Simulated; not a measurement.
Consider C.

Input file:

```
crystal:
  lattice:
    - [9.844, 0.0, 0.0]
    - [4.922, 8.5251540749, 0.0]
    - [0.0, 0.0, 19.354]
  atoms:
    - { symbol: C, position: [0.0, 0.0, 0.4133512452] }
    - { symbol: C, position: [0.0, 0.25, 0.4133512452] }
    - { symbol: C, position: [0.0, 0.5, 0.4133512452] }
    - { symbol: C, position: [0.0, 0.75, 0.4133512452] }
    - { symbol: C, position: [0.25, 0.0, 0.4133512452] }
    - { symbol: C, position: [0.25, 0.25, 0.4133512452] }
    - { symbol: C, position: [0.25, 0.5, 0.4133512452] }
    - { symbol: C, position: [0.25, 0.75, 0.4133512452] }
    - { symbol: C, position: [0.5, 0.0, 0.4133512452] }
    - { symbol: C, position: [0.5, 0.25, 0.4133512452] }
    - { symbol: C, position: [0.5, 0.5, 0.4133512452] }
    - { symbol: C, position: [0.5, 0.75, 0.4133512452] }
    - { symbol: C, position: [0.75, 0.0, 0.4133512452] }
    - { symbol: C, position: [0.75, 0.25, 0.4133512452] }
    - { symbol: C, position: [0.75, 0.5, 0.4133512452] }
    - { symbol: C, position: [0.75, 0.75, 0.4133512452] }
    - { symbol: C, position: [0.0833333333, 0.0833333333, 0.4133512452] }
    - { symbol: C, position: [0.0833333333, 0.3333333333, 0.4133512452] }
    - { symbol: C, position: [0.0833333333, 0.5833333333, 0.4133512452] }
    - { symbol: C, position: [0.0833333333, 0.8333333333, 0.4133512452] }
    - { symbol: C, position: [0.3333333333, 0.0833333333, 0.4133512452] }
    - { symbol: C, position: [0.3333333333, 0.3333333333, 0.4133512452] }
    - { symbol: C, position: [0.3333333333, 0.5833333333, 0.4133512452] }
    - { symbol: C, position: [0.3333333333, 0.8333333333, 0.4133512452] }
    - { symbol: C, position: [0.5833333333, 0.0833333333, 0.4133512452] }
    - { symbol: C, position: [0.5833333333, 0.3333333333, 0.4133512452] }
    - { symbol: C, position: [0.5833333333, 0.5833333333, 0.4133512452] }
    - { symbol: C, position: [0.5833333333, 0.8333333333, 0.4133512452] }
    - { symbol: C, position: [0.8333333333, 0.0833333333, 0.4133512452] }
    - { symbol: C, position: [0.8333333333, 0.3333333333, 0.4133512452] }
    - { symbol: C, position: [0.8333333333, 0.5833333333, 0.4133512452] }
    - { symbol: C, position: [0.8333333333, 0.8333333333, 0.4133512452] }
    - { symbol: C, position: [0.0, 0.0, 0.5866487548] }
    - { symbol: C, position: [0.0, 0.25, 0.5866487548] }
    - { symbol: C, position: [0.0, 0.5, 0.5866487548] }
    - { symbol: C, position: [0.0, 0.75, 0.5866487548] }
    - { symbol: C, position: [0.25, 0.0, 0.5866487548] }
    - { symbol: C, position: [0.25, 0.25, 0.5866487548] }
    - { symbol: C, position: [0.25, 0.5, 0.5866487548] }
    - { symbol: C, position: [0.25, 0.75, 0.5866487548] }
    - { symbol: C, position: [0.5, 0.0, 0.5866487548] }
    - { symbol: C, position: [0.5, 0.25, 0.5866487548] }
    - { symbol: C, position: [0.5, 0.5, 0.5866487548] }
    - { symbol: C, position: [0.5, 0.75, 0.5866487548] }
    - { symbol: C, position: [0.75, 0.0, 0.5866487548] }
    - { symbol: C, position: [0.75, 0.25, 0.5866487548] }
    - { symbol: C, position: [0.75, 0.5, 0.5866487548] }
    - { symbol: C, position: [0.75, 0.75, 0.5866487548] }
    - { symbol: C, position: [0.1666666667, 0.1666666667, 0.5866487548] }
    - { symbol: C, position: [0.1666666667, 0.4166666667, 0.5866487548] }
    - { symbol: C, position: [0.1666666667, 0.6666666667, 0.5866487548] }
    - { symbol: C, position: [0.1666666667, 0.9166666667, 0.5866487548] }
    - { symbol: C, position: [0.4166666667, 0.1666666667, 0.5866487548] }
    - { symbol: C, position: [0.4166666667, 0.4166666667, 0.5866487548] }
    - { symbol: C, position: [0.4166666667, 0.6666666667, 0.5866487548] }
    - { symbol: C, position: [0.4166666667, 0.9166666667, 0.5866487548] }
    - { symbol: C, position: [0.6666666667, 0.1666666667, 0.5866487548] }
    - { symbol: C, position: [0.6666666667, 0.4166666667, 0.5866487548] }
    - { symbol: C, position: [0.6666666667, 0.6666666667, 0.5866487548] }
    - { symbol: C, position: [0.6666666667, 0.9166666667, 0.5866487548] }
    - { symbol: C, position: [0.9166666667, 0.1666666667, 0.5866487548] }
    - { symbol: C, position: [0.9166666667, 0.4166666667, 0.5866487548] }
    - { symbol: C, position: [0.9166666667, 0.6666666667, 0.5866487548] }
    - { symbol: C, position: [0.9166666667, 0.9166666667, 0.5866487548] }
scf:
  occupations: { method: gaussian, width: 0.05 }
output:
  forces: true
  stress: false
  core_levels: { shells: { C: "1s" }, counted_from: fermi_level, add_spin: always }
  write_density: true
  write_potential: true
  elf: true
  volumetric_format: npy
hamiltonian:
  xc: pbe
kpoints:
  mp_grid: { grid: [9, 9, 1] }
efield:
  axis: 3
  dipole_correction: true
```

Run with:

```sh
dft run input.yaml --threads 8 --pin off --max-ram 20480MiB --backend cpu --events-out ev --progress --plain --runs-dir out
```

Level of theory: DFT PBE, scalar-relativistic, plane waves, PAW.

What will maps of the valence pseudo-density and electron localisation function show?

C–C (1.42 Å): ρ is about 2 e/Å³ halfway; the ELF peaks at about 0.95 between the atoms, as expected for localised, covalent bonding.

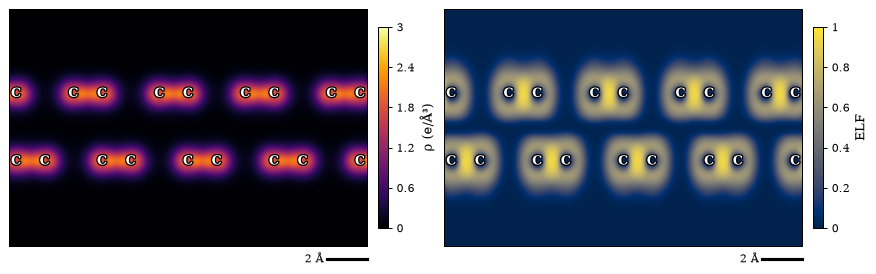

Computed valence pseudo-density and electron localisation function on the (11̄0) plane of the calculation cell, a cut from vacuum to vacuum, in this order. 

Core electrons are frozen (PAW), and the valence fields are smoothed inside the atomic spheres.

Timing: the PBE single point behind this (64 atoms in its input) took 20 min of wall time on 8 threads of Arm Neoverse V1, with a peak memory of 13 GiB. The host was shared, and the program was a development build.
